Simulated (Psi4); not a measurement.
Single-point calculation, with input and output: TlCl

System: TlCl, multiplicity 3, SMILES [Cl][Tl].
Method: BLYP/def2-TZVPP, UKS, core potentials def2 (Psi4 1.11).

The geometry is that of the parent species in another charge or spin state.

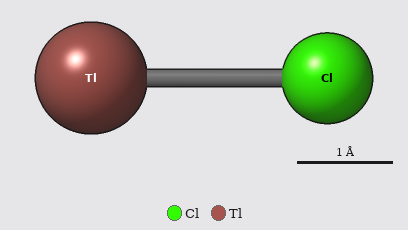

Fig. 1: The input geometry (ball-and-stick view, seen on its broad side). Sticks mark near contacts. Bond lengths as drawn: Cl–Tl 2.48 Å.

Results in brief

```tsv
quantity	value
outcome	converged
total energy	−632.642472 hartree
basis functions	92
⟨S²⟩	2.003
dipole moment	1.12 D
hardware	1 thread of Intel Xeon @ 2.50GHz (Skylake/Cascade Lake), 12 GiB of memory available, shared host
wall time	19 s
peak memory	0.58 GiB
```

Input (job.in)
```
memory 1.6 GB

molecule mol {
  0 3
  Cl
  Tl 1 2.484826
  units angstrom
  symmetry c1
  no_reorient
  no_com
}

set globals {
  basis                def2-TZVPP
  reference            uks
  puream               true
  e_convergence        1e-09
  d_convergence        1e-08
  scf_type             pk
  dft_radial_points    99
  dft_spherical_points 590
  maxiter              100
}

result = energy("blyp")
print_variables()
```

Run as:
```bash
psi4 -n 1 job.in job.out
```

The program's output
```
Psi4 1.11 release

   => Loading Basis Set <=

    Name: DEF2-TZVPP
    Role: ORBITAL
    Keyword: BASIS

    !!!  WARNING: ECP capability is in beta. Please check occupations closely.  !!!

         ---------------------------------------------------------
                                   SCF
                              UKS Reference
                        1 Threads,   1525 MiB Core
         ---------------------------------------------------------

  ==> Geometry <==

    Molecular point group: c1
    Full point group: C_inf_v

    Geometry (in Angstrom), charge = 0, multiplicity = 3:

       Center              X                  Y                   Z               Mass
    ------------   -----------------  -----------------  -----------------  -----------------
         CL           0.000000000000     0.000000000000    -2.122692440103    34.968852682000
         TL           0.000000000000     0.000000000000     0.362133559897   204.974427800000

  Running in c1 symmetry.

  Rotational constants: A = ************  B =      0.09140  C =      0.09140 [cm^-1]
  Rotational constants: A = ************  B =   2740.01386  C =   2740.01386 [MHz]
  Nuclear repulsion =   76.027965020162384

  Charge       = 0
  Multiplicity = 3
  Electrons    = 38
  Nalpha       = 20
  Nbeta        = 18

  ==> Algorithm <==

  SCF Algorithm Type is PK.
  DIIS enabled.
  MOM disabled.
  Fractional occupation disabled.
  Guess Type is SAD.
  Energy threshold   = 1.00e-09
  Density threshold  = 1.00e-08
  Integral threshold = 1.00e-12

  ==> Primary Basis <==

  Basis Set: DEF2-TZVPP
    Blend: DEF2-TZVPP
    Number of shells: 30
    Number of basis functions: 92
    Number of Cartesian functions: 107
    Spherical Harmonics?: true
    Max angular momentum: 3

  Core potential: DEF2-TZVPP
    Number of shells: 4
    Number of ECP primitives: 26
    Number of ECP core electrons: 60
    Max angular momentum: 3

  ==> DFT Potential <==

   => LibXC <=

    Version 7.1.2

   => Composite Functional: BLYP <=

    BLYP GGA Exchange-Correlation Functional

    Deriv               =              1
    GGA                 =           TRUE
    Meta                =          FALSE

    Exchange Hybrid     =          FALSE
    MP2 Hybrid          =          FALSE

   => Exchange Functionals <=

    1.0000     XC_GGA_X_B88

   => Correlation Functionals <=

    1.0000     XC_GGA_C_LYP

   => LibXC Density Thresholds  <==

    XC_GGA_C_LYP:  1.00E-14
    XC_GGA_X_B88:  1.00E-15

   => Molecular Quadrature <=

    Radial Scheme          =       TREUTLER
    Pruning Scheme         =           NONE
    Nuclear Scheme         =       TREUTLER

    Blocking Scheme        =         OCTREE
    BS radius alpha        =              1
    Pruning alpha          =              1
    Radial Points          =             99
    Spherical Points       =            590
    Total Points           =         108977
    Total Blocks           =            955
    Max Points             =            255
    Max Functions          =             87
    Weights Tolerance      =       1.00E-15

  ==> Integral Setup <==

  Using in-core PK algorithm.
   Calculation information:
      Number of atoms:                   2
      Number of AO shells:              30
      Number of primitives:             56
      Number of atomic orbitals:       107
      Number of basis functions:        92

      Integral cutoff                 1.00e-12
      Number of threads:                 1

  Performing in-core PK
  Using 18305562 doubles for integral storage.
  We computed 98385 shell quartets total.
  Whereas there are 108345 unique shell quartets.

  ==> DiskJK: Disk-Based J/K Matrices <==

    J tasked:                  Yes
    K tasked:                   No
    wK tasked:                  No
    Memory [MiB]:              921
    Schwarz Cutoff:          1E-12

  Cached 100.0% of DFT collocation blocks in 0.218 [GiB].

  Minimum eigenvalue in the overlap matrix is 1.0059301265E-02.
  Reciprocal condition number of the overlap matrix is 2.6636640252E-03.
    Using symmetric orthogonalization.

  ==> Pre-Iterations <==

  SCF Guess: Superposition of Atomic Densities via on-the-fly atomic UHF (no occupation information).

   -------------------------
    Irrep   Nso     Nmo
   -------------------------
     A         92      92
   -------------------------
    Total      92      92
   -------------------------

  ==> Iterations <==

                        Total Energy        Delta E     RMS |[F,P]|

   @UKS iter SAD:  -631.85188631333040   -6.31852e+02   0.00000e+00
   @UKS iter   1:  -632.37368487524259   -5.21799e-01   6.79613e-03 DIIS/ADIIS
   @UKS iter   2:  -631.92915229639902    4.44533e-01   1.23057e-02 DIIS/ADIIS
   @UKS iter   3:  -632.62755671459342   -6.98404e-01   2.04045e-03 DIIS/ADIIS
   @UKS iter   4:  -632.62922481419332   -1.66810e-03   1.51913e-03 DIIS/ADIIS
   @UKS iter   5:  -632.64064973903464   -1.14249e-02   5.83181e-04 DIIS/ADIIS
   @UKS iter   6:  -632.64141254833805   -7.62809e-04   4.30929e-04 DIIS/ADIIS
   @UKS iter   7:  -632.64182844444133   -4.15896e-04   3.27545e-04 DIIS/ADIIS
   @UKS iter   8:  -632.64214115121740   -3.12707e-04   2.33088e-04 DIIS/ADIIS
   @UKS iter   9:  -632.64211558296449    2.55683e-05   2.40993e-04 DIIS/ADIIS
   @UKS iter  10:  -632.64229833221020   -1.82749e-04   1.68047e-04 DIIS/ADIIS
   @UKS iter  11:  -632.64240332006739   -1.04988e-04   1.06105e-04 DIIS/ADIIS
   @UKS iter  12:  -632.64246540966781   -6.20896e-05   3.41520e-05 DIIS
   @UKS iter  13:  -632.64247232464163   -6.91497e-06   1.88501e-06 DIIS
   @UKS iter  14:  -632.64247234504069   -2.03991e-08   5.06601e-07 DIIS
   @UKS iter  15:  -632.64247234612230   -1.08162e-09   2.12309e-07 DIIS
   @UKS iter  16:  -632.64247234627703   -1.54728e-10   1.07286e-07 DIIS
   @UKS iter  17:  -632.64247234628920   -1.21645e-11   9.81759e-08 DIIS
   @UKS iter  18:  -632.64247234629545   -6.25278e-12   9.79852e-08 DIIS
   @UKS iter  19:  -632.64247234629727   -1.81899e-12   9.75780e-08 DIIS
   @UKS iter  20:  -632.64247234633888   -4.16094e-11   6.70421e-08 DIIS
   @UKS iter  21:  -632.64247234635729   -1.84173e-11   9.88614e-08 DIIS
   @UKS iter  22:  -632.64247234638208   -2.47837e-11   9.88305e-08 DIIS
   @UKS iter  23:  -632.64247234640698   -2.48974e-11   1.02281e-07 DIIS
   @UKS iter  24:  -632.64247234630716    9.98170e-11   8.96998e-08 DIIS
   @UKS iter  25:  -632.64247234592608    3.81078e-10   2.55621e-08 DIIS
   @UKS iter  26:  -632.64247234589288    3.31966e-11   6.33427e-09 DIIS
  Energy and wave function converged.

  ==> Post-Iterations <==

   Electrons on quadrature grid:
      Nalpha   =   20.0000002385 ; deviation = 2.385e-07
      Nbeta    =   18.0000002510 ; deviation = 2.510e-07
      Ntotal   =   38.0000004895 ; deviation = 4.895e-07

   @Spin Contamination Metric:   2.625955276E-03
   @S^2 Expected:                2.000000000E+00
   @S^2 Observed:                2.002625955E+00
   @S   Expected:                1.000000000E+00
   @S   Observed:                1.000000000E+00

    Orbital Energies [Eh]
    ---------------------

    Alpha Occupied:

       1A   -100.747987     2A     -9.194222     3A     -7.029769
       4A     -7.014694     5A     -7.013991     6A     -4.865457
       7A     -2.877221     8A     -2.876918     9A     -2.866804
      10A     -0.759628    11A     -0.603880    12A     -0.603603
      13A     -0.594707    14A     -0.592587    15A     -0.590254
      16A     -0.408386    17A     -0.301054    18A     -0.298595
      19A     -0.298171    20A     -0.099703

    Alpha Virtual:

      21A     -0.098991    22A     -0.044543    23A      0.057706
      24A      0.061727    25A      0.068004    26A      0.121491
      27A      0.129241    28A      0.135241    29A      0.147562
      30A      0.150703    31A      0.168953    32A      0.277033
      33A      0.312039    34A      0.314642    35A      0.369567
      36A      0.369837    37A      0.395422    38A      0.408393
      39A      0.409929    40A      0.514205    41A      0.516447
      42A      0.575743    43A      0.634123    44A      0.634326
      45A      0.640251    46A      0.641462    47A      0.732588
      48A      0.749585    49A      0.753437    50A      0.775230
      51A      0.777892    52A      0.789273    53A      0.791748
      54A      0.821895    55A      1.087878    56A      1.623059
      57A      1.623109    58A      1.695039    59A      1.697164
      60A      1.725783    61A      1.928040    62A      1.928169
      63A      1.934978    64A      1.939911    65A      1.988661
      66A      1.988685    67A      2.010516    68A      2.010544
      69A      2.036988    70A      2.068170    71A      2.068658
      72A      2.132461    73A      2.134362    74A      2.142075
      75A      2.232959    76A      2.244606    77A      2.248635
      78A      2.778230    79A      7.862385    80A      7.862395
      81A      7.913268    82A      7.914248    83A      7.976348
      84A     10.471092    85A     10.472142    86A     10.571775
      87A     24.574191    88A     34.596896    89A     35.429810
      90A     35.436311    91A     35.594171    92A    126.977944

    Beta Occupied:

       1A   -100.743915     2A     -9.190674     3A     -7.019768
       4A     -7.012382     5A     -7.011144     6A     -4.862311
       7A     -2.874945     8A     -2.874868     9A     -2.862948
      10A     -0.736872    11A     -0.598794    12A     -0.597221
      13A     -0.586536    14A     -0.585682    15A     -0.582014
      16A     -0.382238    17A     -0.292990    18A     -0.288468

    Beta Virtual:

      19A     -0.261606    20A     -0.086758    21A     -0.065814
      22A     -0.030279    23A      0.065849    24A      0.073586
      25A      0.078317    26A      0.134134    27A      0.151047
      28A      0.156207    29A      0.157435    30A      0.169557
      31A      0.181099    32A      0.297740    33A      0.324848
      34A      0.329020    35A      0.375321    36A      0.375473
      37A      0.415370    38A      0.419948    39A      0.428564
      40A      0.522874    41A      0.541551    42A      0.596843
      43A      0.662329    44A      0.662332    45A      0.662438
      46A      0.663172    47A      0.753108    48A      0.767975
      49A      0.783276    50A      0.798241    51A      0.799119
      52A      0.799475    53A      0.814694    54A      0.841909
      55A      1.101988    56A      1.626371    57A      1.626387
      58A      1.715680    59A      1.719547    60A      1.758731
      61A      1.943876    62A      1.943962    63A      1.955123
      64A      1.962906    65A      1.994409    66A      1.994444
      67A      2.017107    68A      2.017134    69A      2.063733
      70A      2.083553    71A      2.084587    72A      2.138567
      73A      2.142139    74A      2.163562    75A      2.253752
      76A      2.264107    77A      2.273486    78A      2.799130
      79A      7.864028    80A      7.864031    81A      7.923434
      82A      7.925093    83A      7.991063    84A     10.475352
      85A     10.477498    86A     10.593596    87A     24.581918
      88A     34.597898    89A     35.426144    90A     35.431225
      91A     35.591681    92A    126.920959

    Final Occupation by Irrep:
              A
    DOCC [    18 ]
    SOCC [     2 ]
    NA   [    20 ]
    NB   [    18 ]

  @UKS Final Energy:  -632.64247234589288

   => Energetics <=

    Nuclear Repulsion Energy =             76.0279650201623838
    One-Electron Energy =               -1088.0415454396297719
    Two-Electron Energy =                 422.5122585954486567
    DFT Exchange-Correlation Energy =     -43.1411505218740956
    Empirical Dispersion Energy =           0.0000000000000000
    VV10 Nonlocal Energy =                  0.0000000000000000
    Total Energy =                       -632.6424723458928838

  UHF NO Occupations:
  HONO-2 :   18  A 1.9993312
  HONO-1 :   19  A 1.0000000
  HONO-0 :   20  A 1.0000000
  LUNO+0 :   21  A 0.0006688
  LUNO+1 :   22  A 0.0002560
  LUNO+2 :   23  A 0.0000945
  LUNO+3 :   24  A 0.0000860

Computation Completed

Properties will be evaluated at   0.000000,   0.000000,   0.000000 [a0]

Properties computed using the SCF density matrix

 Multipole Moments:

 ------------------------------------------------------------------------------------
     Multipole            Electronic (a.u.)      Nuclear  (a.u.)        Total (a.u.)
 ------------------------------------------------------------------------------------

 L = 1.  Multiply by 2.5417464519 to convert [e a0] to [Debye]
 Dipole X            :          0.0000002            0.0000000            0.0000002
 Dipole Y            :          0.0000001            0.0000000            0.0000001
 Dipole Z            :         54.2604340          -53.8212269            0.4392071
 Magnitude           :                                                    0.4392071

 ------------------------------------------------------------------------------------

	total time  =         16 seconds =       0.27 minutes

  Variable Map:
  ----------------------------------------------------------------------------
  "CURRENT ENERGY"              =>    -632.642472345893
  "CURRENT REFERENCE ENERGY"    =>    -632.642472345893
  "DD SOLVATION ENERGY"         =>       0.000000000000
  "DFT FUNCTIONAL TOTAL ENERGY" =>    -632.642472345893
  "DFT TOTAL ENERGY"            =>    -632.642472345893
  "DFT VV10 ENERGY"             =>       0.000000000000
  "DFT XC ENERGY"               =>     -43.141150521874
  "GRID ELECTRONS ALPHA"        =>      20.000000238508
  "GRID ELECTRONS BETA"         =>      18.000000251021
  "GRID ELECTRONS TOTAL"        =>      38.000000489529
  "NUCLEAR REPULSION ENERGY"    =>      76.027965020162
  "ONE-ELECTRON ENERGY"         =>   -1088.041545439630
  "PCM POLARIZATION ENERGY"     =>       0.000000000000
  "PE ENERGY"                   =>       0.000000000000
  "SCF ITERATION ENERGY"        =>    -632.642472345893
  "SCF ITERATIONS"              =>      26.000000000000
  "SCF TOTAL ENERGY"            =>    -632.642472345893
  "TWO-ELECTRON ENERGY"         =>     422.512258595449
  "XC GRID RADIAL POINTS"       =>      99.000000000000
  "XC GRID SPHERICAL POINTS"    =>     590.000000000000
  "XC GRID TOTAL POINTS"        =>  108977.000000000000

  Array Variable Map:
  ----------------------------------------------------------------------------
  "CURRENT DIPOLE"              =>       0.000000203917 ... 0.439207115388 1 by 3
  "SCF DIPOLE"                  =>       0.000000203917 ... 0.439207115388 1 by 3
  "SCF TOTAL ENERGIES"          =>    -631.851886313330 ... -632.642472345893 1 by 27

    Psi4 run time: 0:00:16.43
```
